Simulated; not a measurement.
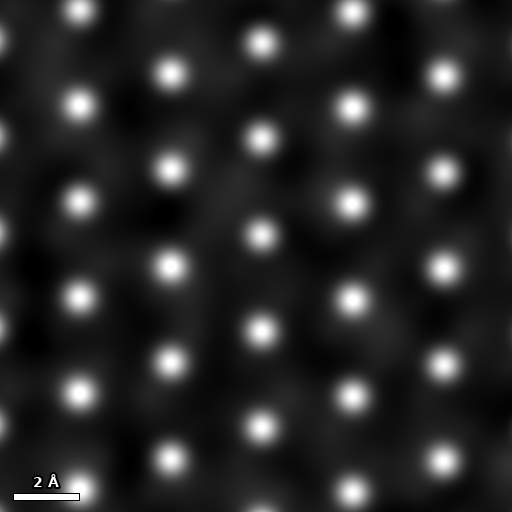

Z-contrast image of LiAuO4 (P4/mmm, No. 123) along [111]. Simulation: incoherent imaging, intensity Z^1.7 per atom, probe width 0.82 Å, thin sample. The probe carries 25 % of its weight in a tail 2.5 times as wide. The speckle of an amorphous layer was added. Structure: coordinates from a relaxation with the program, DFT PBEsol, scalar-relativistic, plane waves, PAW; the starting structure was generated, so it need not be a known form of this composition.

Question: What can be read from this image?

Answer: The columns repeat on a centred rectangular net of 3.47 × 4.86 Å (plane group c2mm). The brightest columns hold 1 Au + 1 Li per repeat. The O columns make no clear peak of their own: they are too faint or too near a brighter column. The shortest distance between visible columns is 2.98 Å in projection (between Au + Li columns). Along the beam the structure repeats every 6.94 Å (by the cell; the image doesn't show it).

The PBEsol cell relaxation behind this (6 atoms in its input) took 28 s on one thread (processor not recorded). The program was a development build.
